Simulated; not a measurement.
# the adsorbate over LaGa2 (100): the energy landscape

The task, for LaGa2: lift an adatom of H off its best place.

Program: an electronic-structure code. Level of theory: DFT PBEsol, scalar-relativistic, plane waves, PAW. These are calculated values, not measurements.

6 further runs of the same task are left out: 3 that didn't finish, 3 set aside as unsound or not needed.

## (1) The structure to begin with

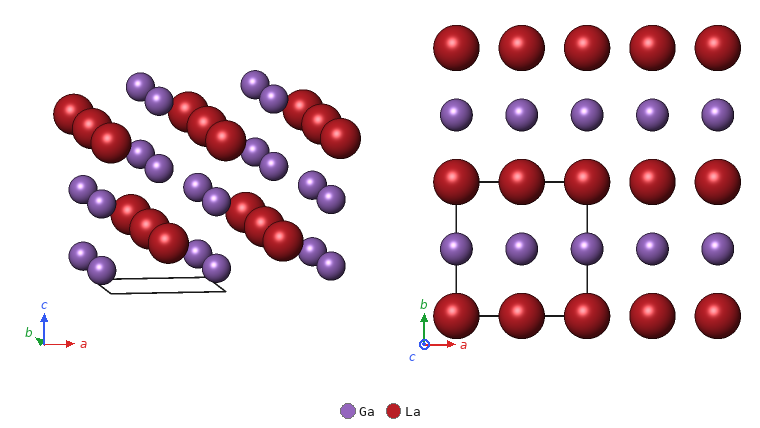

Start, viewed from the side (left, normal up) and from above (right); gallium purple, lanthanum red; 2×2 surface cells, with atoms on the cell's edges repeated; the outline under the slab is one cell, and the vacuum is left out.

Coordinates:

```xyz
6
Lattice="4.2732 0.0000 0.0000 0.0000 4.3801 0.0000 0.0000 0.0000 23.1678" Properties=species:S:1:pos:R:3 pbc="T T T"
Ga    0.0000    2.1900    8.5000
La    2.1366    0.0000    9.7336
Ga    0.0000    2.1900   10.9671
Ga    2.1366    2.1900   12.2358
La    0.0000    0.0000   13.4948
Ga    2.1366    2.1900   14.7329
```

Miller indices refer to the conventional cell of the relaxed bulk, P6/mmm (No. 191): a = 4.273 Å, b = 4.273 Å, c = 4.380 Å, α = 90.00°, β = 90.00°, γ = 120.00°.

It is a (100) slab, 6.2 Å thick as cut, with 17 Å of vacuum; its outer planes are Ga (top) and Ga (bottom). An earlier relaxation, lower half held, gave -27296.0342 eV, work function 4.52 eV (top face), 4.54 eV (bottom face).

## (2) H moved by +0.30 Å along the normal

The adatom is now moved up and down over its best place, with everything held.

A dipole layer in the vacuum cancels the field that periodic copies would set up if the slab's two faces differ.

Input file input.yaml:

```yaml
crystal:
  lattice:
    - [4.273189694, 0.0, 0.0]
    - [0.0, 4.3800531563, 0.0]
    - [0.0, 0.0, 25.1678180503]
  atoms:
    - { symbol: Ga, position: [0.0, 0.5, 0.337732893] }
    - { symbol: La, position: [0.5, 0.0, 0.3867464232] }
    - { symbol: Ga, position: [0.0, 0.5, 0.4357599534] }
    - { symbol: Ga, position: [0.5, 0.5, 0.4861676221] }
    - { symbol: La, position: [0.0, 0.0, 0.5361920898] }
    - { symbol: Ga, position: [0.5, 0.5, 0.5853861023] }
    - { symbol: H, position: [0.5, 1.0, 0.5964843319] }
basis:
  ecutwfc: 420
kpoints:
  mp_grid: { grid: [7, 7, 1] }
hamiltonian:
  xc: pbesol
scf:
  occupations: { method: gaussian, width: 0.1 }
output:
  forces: true
  eigenvalues: true
  write_density: true
  write_potential: true
  elf: true
  volumetric_format: npy
efield:
  axis: 3
  dipole_correction: true
  ramp_width: 0.04
```

Run with:

```console
$ dft run input.yaml --threads 2 --pin off --max-ram 5632MiB --backend cpu --events-out ev --progress --plain --runs-dir out
```

The program printed:

```text
Warning: RAYON_NUM_THREADS=2 ignored (pool sized by the plan → 2); use --threads N
Engine: dft, aarch64-unknown-linux-gnu
Pseudopotentials: kind: paw
Pseudopotential: Ga, paw, valence charge 13, recommended cutoff 420 eV (normal), Ga.paw
Pseudopotential: La, paw, valence charge 11, recommended cutoff 420 eV (normal), La.paw
Pseudopotential: H, paw, valence charge 1, recommended cutoff 420 eV (normal), H.paw
Functional definition: PBEsol
  exchange = pbesol_x
  correlation = pbesol_c
Crystal: 7 atoms, lattice volume = 471.061 Å³
Basis set: ecut = 420 eV, 9217 PW (Γ), exchange–correlation on 60×60×360 points (8 copies of the dense FFT grid, shifted against one another)
Bands: 45, of which v1, the nominal top of the filled ones, is band 38 counted from 1 (37 counted from 0)
Symmetry: 4 space group operations
Space group: Pmm2 (ITA 25), of the structure as read, at distance tolerance 7.8e-5 Å
k-points: 16 of 49
Non-local potential: Ga, projectors of the file, l = 0: 2, l = 1: 2, l = 2: 3, l = 3: 1
Non-local potential: La, projectors of the file, l = 0: 3, l = 1: 2, l = 2: 2, l = 3: 3
Non-local potential: H, projectors of the file, l = 0: 2, l = 1: 1
PAW form: soft (Blöchl's): semilocal exchange-correlation on the pseudo side does not see the compensation charge
PAW frozen core: Ga, regenerated for the run's functional, and the local potential with it (the file was generated under x = pbe(κ = 0.804, μ = 0.2195149727645171), c = pbe(β = 0.06672455060314922))
PAW frozen core: La, regenerated for the run's functional, and the local potential with it (the file was generated under x = pbe(κ = 0.804, μ = 0.2195149727645171), c = pbe(β = 0.06672455060314922))
PAW one-centre angular grid: Ga, 590 points (default); XC on 64 Gauss nodes
PAW one-centre angular grid: La, 590 points (default); XC on 64 Gauss nodes
PAW one-centre angular grid: H, 110 points (default); XC on 64 Gauss nodes
Initial density: superposition of atomic densities (neutral atoms: chi_scale 0, normalization atom), corrected by the library's trained network
Initial wavefunctions: pseudopotential atomic-orbital guess
Functional: x = pbesol(κ = 0.804, μ = 0.12345679012345678), c = pbesol(β = 0.046)
SCF iter   1: F=—  HF=-27312.121596 eV  |F-HF|=—  |Δ(HF+E_count)|=         —  Δρ=2.22e-3  dr2=6.18e-2  ethr=1.77e-3  p=0.042 e·Å  D=1.63e-2 V/Å  ΔV_dip=-0.41 eV  dr2_dipole=1.67e-2  V_vac-E_F(+/−)=4.16/4.57 eV  ⟨swp⟩=6.8  Hψ=2987  notcnv=0
efield: sawtooth ramp at fractional position 0.9471 (placed from the atoms, in the widest stretch of the axis that holds none; the zero of the levels goes with the place), width 0.0400; the density the first Hamiltonian is built on has a dipole p = 0.042 e·Å; the dipole correction subtracts the counter field D = 1.63e-2 V/Å, which shifts the + side's vacuum level by -0.41 eV against the − side's; the planar-averaged density in the ramp window peaks in size at 4.1e-6 e/Å³
preconditioner: auto → LDOS  [metal: Δε(μ)=0.006 eV  Ē_g=13.042 eV  σ=0.100 eV  W_gap=0.04  n_scr=60 (ndim 8)  ℏωp=14.4 eV  f_vac=0.617  D(μ)=5.54/eV (n_scr^D=16)  β→1.0]
SCF iter   2: F=—  HF=-27312.116320 eV  |F-HF|=—  |Δ(HF+E_count)|=   5.28e-3  Δρ=1.14e-3  dr2=1.22e-2  ethr=8.24e-5  p=0.025 e·Å  D=9.56e-3 V/Å  ΔV_dip=-0.24 eV  dr2_dipole=3.08e-3  V_vac-E_F(+/−)=4.35/4.59 eV  ⟨swp⟩=2.8  Hψ=1662  notcnv=0  defer=32
SCF iter   3: F=—  HF=-27312.117655 eV  |F-HF|=—  |Δ(HF+E_count)|=   1.33e-3  Δρ=1.21e-3  dr2=5.58e-3  ethr=1.62e-5  p=0.021 e·Å  D=8.02e-3 V/Å  ΔV_dip=-0.20 eV  dr2_dipole=4.02e-4  V_vac-E_F(+/−)=4.37/4.57 eV  ⟨swp⟩=2.5  Hψ=1437  notcnv=0  defer=32
SCF iter   4: F=—  HF=-27312.113445 eV  |F-HF|=—  |Δ(HF+E_count)|=   4.21e-3  Δρ=1.96e-4  dr2=4.62e-4  ethr=7.44e-6  p=0.020 e·Å  D=7.52e-3 V/Å  ΔV_dip=-0.19 eV  dr2_dipole=1.43e-4  V_vac-E_F(+/−)=4.38/4.57 eV  ⟨swp⟩=2.0  Hψ=1157  notcnv=0  defer=32
SCF iter   5: F=—  HF=-27312.113413 eV  |F-HF|=—  |Δ(HF+E_count)|=   3.16e-5  Δρ=5.05e-5  dr2=2.96e-5  ethr=6.16e-7  p=0.019 e·Å  D=7.21e-3 V/Å  ΔV_dip=-0.18 eV  dr2_dipole=6.92e-6  V_vac-E_F(+/−)=4.39/4.57 eV  ⟨swp⟩=2.0  Hψ=1196  notcnv=0  defer=32
SCF iter   6: F=—  HF=-27312.113381 eV  |F-HF|=—  |Δ(HF+E_count)|=   3.29e-5  Δρ=1.72e-5  dr2=4.23e-6  ethr=3.95e-8  p=0.019 e·Å  D=7.19e-3 V/Å  ΔV_dip=-0.18 eV  dr2_dipole=1.18e-6  V_vac-E_F(+/−)=4.39/4.57 eV  ⟨swp⟩=2.3  Hψ=1314  notcnv=0  defer=29
SCF iter   7: F=—  HF=-27312.113381 eV  |F-HF|=—  |Δ(HF+E_count)|=   8.37e-7  Δρ=8.71e-6  dr2=5.71e-7  ethr=5.64e-9  p=0.019 e·Å  D=7.17e-3 V/Å  ΔV_dip=-0.18 eV  dr2_dipole=8.04e-8  V_vac-E_F(+/−)=4.39/4.57 eV  ⟨swp⟩=2.0  Hψ=1205  notcnv=0  defer=29
SCF iter   8: F=-27312.113382 eV  HF=-27312.113382 eV  |F-HF|=1.32e-7  |Δ(HF+E_count)|=   1.35e-7  Δρ=3.87e-6  dr2=8.25e-8  ethr=1.33e-10  p=0.019 e·Å  D=7.17e-3 V/Å  ΔV_dip=-0.18 eV  dr2_dipole=4.89e-11  V_vac-E_F(+/−)=4.39/4.57 eV  ⟨swp⟩=26.8  Hψ=6857  notcnv=0
SCF 1 converged in 8 iterations: F = -27312.113382 eV  dr2 = 8.25e-8
  Residual-converged pass: ⟨swp⟩=1.0  Hψ=784  notcnv=0  max |occ|·‖R‖ = 7.0e-9 eV (tolerance 1.0e-8 eV)  dr2=8.25e-8  dr2_onsite=2.24e-8  max |Δocc| = 2.2e-11
WARN: The input density's exchange-correlation potential varies sharply where the density is thin. Do not read a vacuum level from v_tot or v_xc, or from such a field of the output density. On a cell that repeats whose density bears no net charge and no dipole along the vacuum's axis use v_es (v_loc + v_h of the components); under efield.dipole_correction with no amplitude use v_es + v_field, which holds any external_charges[].barrier, or the levels of the report's work_function block, which leave it out; under a non-zero efield.amplitude the vacuum is tilted and has no level; on a cell that repeats and bears such a dipole with no correction it is tilted too, and efield.dipole_correction with no amplitude gives each side of its ramp a level where efield: is served; in a cell that repeats whose density bears a net charge (total_charge, or a fill off its count) it is curved and has none; of a slab under crystal.periodic whose density bears no net charge use v_es, which has a level on each side, short of where the two are joined; of another it falls or rises all the way out and has none; of a slab beside external_charges read slab_vacuum_level instead, which it has where they leave it neutral. The grid or the basis barely resolves most such structure, and the values can differ between equally converged runs; as a rule a tighter scf.convergence.dr2_threshold does not remove it. Where the density itself ripples (under the LDA too) a higher basis.ecutwfc lessens it. The files hold the spikes' plane waves up to the density's cutoff. Files: v_tot and the like, and their columns of v_z.tsv (output.write_potential); v_xc and the like, and their columns of v_comp_z.tsv (output.write_potential_components); where files of the output density stand in their place, no point of their own thin density is over the threshold below, and this is of outcome.potential() and, of a run that writes arrays (npy), the arrays of these names. Measured: with its Gaussian average of σ = 0.25 Å subtracted twice, the exchange-correlation potential is over 0.1 eV at 723 of the grid points where the equally averaged density (valence and model cores) is under 1e-3 e/Å³, and 0.170 eV at the most among them, at an averaged density of 2.1e-7 e/Å³. See output.write_potential in the manual, Limitations
SCF converged after 8 iterations
Free energy (F): -27312.113382 eV
Harris-Foulkes:  -27312.113382 eV  (|F-HF|=1.32e-7)
Internal energy: -27312.086342 eV  (E = F + TS)
E sigma→0 (E₀):  -27312.099862 eV
Entropy (-TS):   -0.027040 eV (-3.863 meV/atom)
Fermi energy:    0.159052 eV
Dipole field:    D = 0.007160 V/Å  (p = 0.018640 e·Å, saw-weighted, corrected)
Work function:   Φ+ = 4.3889 eV   Φ− = 4.5691 eV
Levels:          The Fermi level and band energies are counted from a zero that moves with the ramp; work functions are not
--- Per-component energies (eV) ---
  E_band       = -949.766166
  E_kinetic    = 853.828930
  E_local      = -64235.289536  (includes V_loc(G=0)·N_el)
  E_nonlocal   = 1886.928059
  E_hartree    = 31416.433541
  E_xc         = -558.019007
  E_vxc        = -535.552299  (∫ρ·V_xc dr)
  E_paw        = -18442.151082  (= ΣΔE_a)
  E_vpaw       = -1752.631849  (= ΣTr[D̂ρ^β])
  E_aug_tail   = -0.001420  (compensation charges beyond the density's cutoff)
  E_efield     = 0.000067  (sawtooth field / dipole correction)
  E_vefield    = 0.053969  (∫n·V_field dr)
  E_ewald      = 21762.393176
  E_core_change = 3.790930  (= ΣΔE_core)
  E_smearing   = -0.027040  (= −TS)
  E_closure    = -0.000000  (closes the sum)
  Σ components = -27312.113382   (vs F -27312.113382, Δ=0.00e0)
--- Forces (eV/Å), atoms counted from 1 ---
  atom   1  Ga    -0.00000000     0.00000000    -0.17596974
  atom   2  La     0.00000000    -0.00000000    -0.03304687
  atom   3  Ga    -0.00000000     0.00000000     0.24923213
  atom   4  Ga    -0.00000000     0.00000000    -0.24954981
  atom   5  La     0.00000000    -0.00000000     0.46002949
  atom   6  Ga     0.00000000     0.00000000     0.14127728
  atom   7  H      0.00000000    -0.00000000    -0.39197811
  max |Σ_I F_I| component: 5.64e-6 eV/Å
--- Band table (eV; the first three rows and the last of 16) ---
  k-point 0: bands = ["-32.5258", "-32.4906", "-16.3861", "-16.1978", "-16.1489", "-16.1110", "-16.1067", "-16.0242", "-14.5851", "-14.4743", "-14.4700", "-14.4673", "-14.4623", "-14.4213", "-14.3287", "-14.2530", "-14.2425", "-14.2373", "-14.2135", "-14.1984", "-14.1853", "-14.0921", "-14.0669", "-13.9963", "-13.9376", "-13.9299", "-13.9226", "-13.9107", "-8.3952", "-6.9953", "-5.2857", "-2.8532", "-1.2657", "-0.5774", "-0.5072", "-0.3582", "0.0241", "0.9040", "1.2356", "1.2824", "1.2938", "1.4636", "1.7803", "1.8671", "2.0250"]
  k-point 1: bands = ["-32.5237", "-32.4886", "-16.3764", "-16.2021", "-16.1903", "-16.1553", "-16.1105", "-16.0226", "-14.5840", "-14.4802", "-14.4747", "-14.4624", "-14.4541", "-14.4207", "-14.3311", "-14.2573", "-14.2393", "-14.2314", "-14.2121", "-14.1989", "-14.1815", "-14.0948", "-14.0670", "-13.9982", "-13.9372", "-13.9286", "-13.9213", "-13.9111", "-8.2363", "-6.8293", "-5.2790", "-2.8440", "-1.7152", "-0.8076", "-0.6848", "-0.4334", "0.1097", "0.5915", "1.1255", "1.1990", "1.2716", "1.5615", "1.8347", "1.9174", "2.0412"]
  k-point 2: bands = ["-32.5189", "-32.4839", "-16.3572", "-16.3144", "-16.2586", "-16.1773", "-16.1097", "-16.0189", "-14.5819", "-14.4861", "-14.4823", "-14.4532", "-14.4433", "-14.4196", "-14.3356", "-14.2654", "-14.2333", "-14.2208", "-14.2091", "-14.2007", "-14.1704", "-14.1011", "-14.0670", "-14.0010", "-13.9374", "-13.9253", "-13.9177", "-13.9124", "-7.8593", "-6.3905", "-5.2262", "-3.3154", "-2.2019", "-1.6109", "-0.9759", "-0.2073", "-0.0741", "0.6651", "0.6885", "1.2523", "1.4444", "1.5692", "1.9165", "2.0069", "2.0143"]
  k-point 15: bands = ["-32.5004", "-32.4684", "-16.3845", "-16.3377", "-16.2994", "-16.2949", "-16.2155", "-16.1897", "-14.5779", "-14.4774", "-14.4687", "-14.4491", "-14.4394", "-14.4195", "-14.3597", "-14.2992", "-14.2532", "-14.2270", "-14.2048", "-14.2043", "-14.1274", "-14.0988", "-14.0307", "-13.9779", "-13.9662", "-13.9488", "-13.8652", "-13.8394", "-6.9698", "-6.6068", "-4.5706", "-4.0324", "-3.6094", "-1.1071", "-0.7222", "-0.5281", "-0.4088", "-0.1570", "-0.0811", "0.1801", "1.8923", "1.9385", "1.9782", "2.0199", "2.0987"]
```

It took 47 s on 2 threads of Arm Neoverse N1, shared host; peak memory 0.74 GiB.

Read from this run: work function 4.39 eV (top face), 4.57 eV (bottom face); dipole along +c 0.019 e·Å per cell.

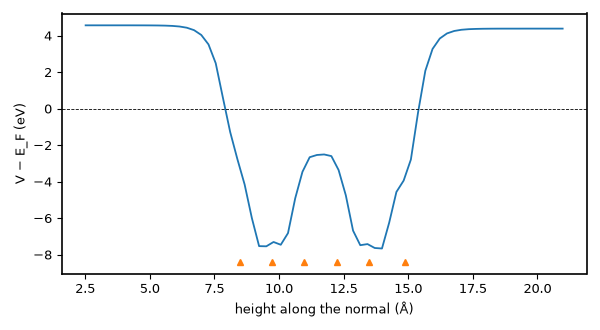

Plane-averaged electrostatic potential energy of an electron across the slab, counted from the Fermi level; triangles mark the atomic planes. The flat parts are the vacuum levels.

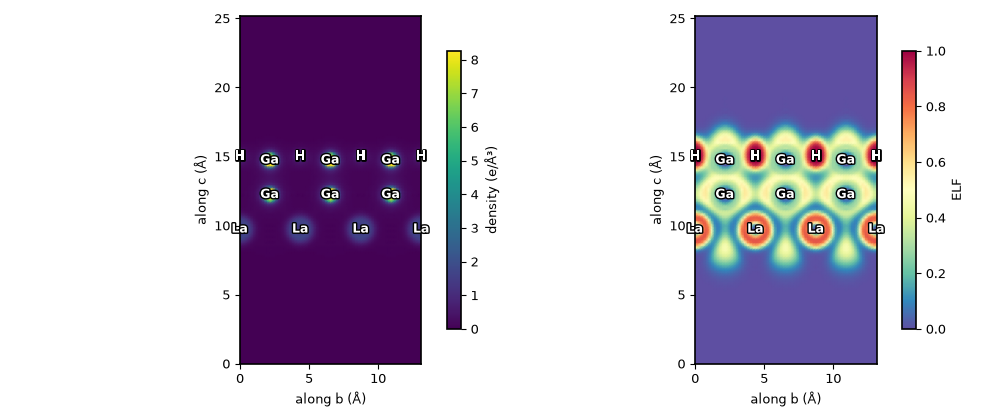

Density (left) and ELF (right) in a lattice plane of the grid's cell (edges 4.38 and 25.17 Å, at 0.500 of the third edge), which holds La and Ga and H. Only atoms in the plane are labelled; the density scale stops at 8.26 e/Å³. Both are smooth fields of the valence electrons: close to the nuclei they are not physical.

Outside the cores ELF peaks at 1.00 at H; 0.63 beside Ga, off the lines to its neighbours, 1.6 Å from Ga; 0.55 between the atoms, 1.4 Å from Ga.

## (3) Changed: dr2_threshold 1.0e-11, mixing.algorithm msr1, mixing.beta 0.9, mixing.ndim 8

input.yaml, as its differences from that of step 2:

```diff
@@ -21,2 +21,4 @@
   occupations: { method: gaussian, width: 0.1 }
+  convergence: { dr2_threshold: 1.0e-11 }
+  mixing: { algorithm: msr1, beta: 0.9, ndim: 8 }
 output:
@@ -24,6 +26,2 @@
   eigenvalues: true
-  write_density: true
-  write_potential: true
-  elf: true
-  volumetric_format: npy
 efield:
```

Run with:

```console
$ dft run input.yaml --threads 2 --pin off --max-ram 5632MiB --backend cpu --events-out ev --progress --plain --runs-dir out
```

The program printed (excerpt; [...] marks lines left out):

```text
Warning: RAYON_NUM_THREADS=2 ignored (pool sized by the plan → 2); use --threads N
[...]
[... 5 set-up lines as earlier in the session ...]
[...]
Crystal: 7 atoms, lattice volume = 471.061 Å³
[...]
--- Forces (eV/Å), atoms counted from 1 ---
  atom   1  Ga     0.00000000    -0.00000000    -0.17595020
  atom   2  La     0.00000000    -0.00000000    -0.03308598
  atom   3  Ga     0.00000000    -0.00000000     0.24921945
  atom   4  Ga    -0.00000000    -0.00000000    -0.24950459
  atom   5  La     0.00000000    -0.00000000     0.46004704
  atom   6  Ga    -0.00000000     0.00000000     0.14126151
  atom   7  H      0.00000000    -0.00000000    -0.39198716
[...]
--- Band table (eV; the first three rows and the last of 16) ---
[...]
```

It took 46 s on 2 threads of Arm Neoverse N1, shared host; peak memory 0.73 GiB.

```csv
run,ending,energy change,gap (eV),force (eV/Å),cycles,time
step 2,converged,0,0.00,0.46,8,47 s
variant,converged,0.0 meV/atom,0.00,0.46,14,46 s
```

The changed convergence setting and mixing doesn't alter the result here (within 0.5 meV/atom).

[end of part 1 of 4]
